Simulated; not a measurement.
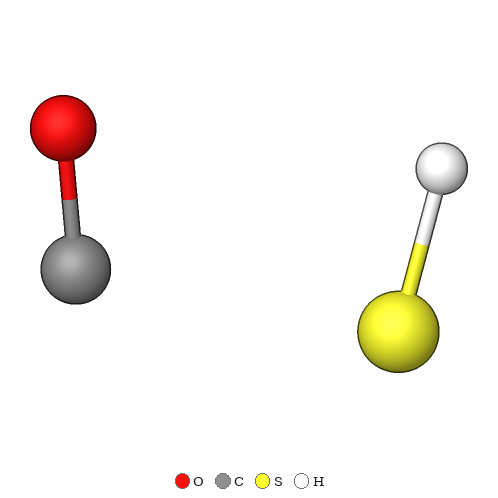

Rendered structure (ball-and-stick style).

Charge −1, singlet. The geometry was computed by an optimisation with PBE-D4/def2-SVPD. No frequency run is at hand to confirm it as a minimum.

Which formula does it have?

CHOS(-), 4 atoms: 1 carbon, 1 hydrogen, 1 oxygen and 1 sulfur. Judged by distances it falls into 2 fragments: CO, HS.

How many bonds of each kind are drawn?

1 C–O, 1 S–H. Sticks follow a distance rule.

Cost: the run behind this (4 atoms in its input) needed 17 s of wall time on 2 threads of Arm Neoverse V1. The host was shared, so the time is rough. The program was a development build.
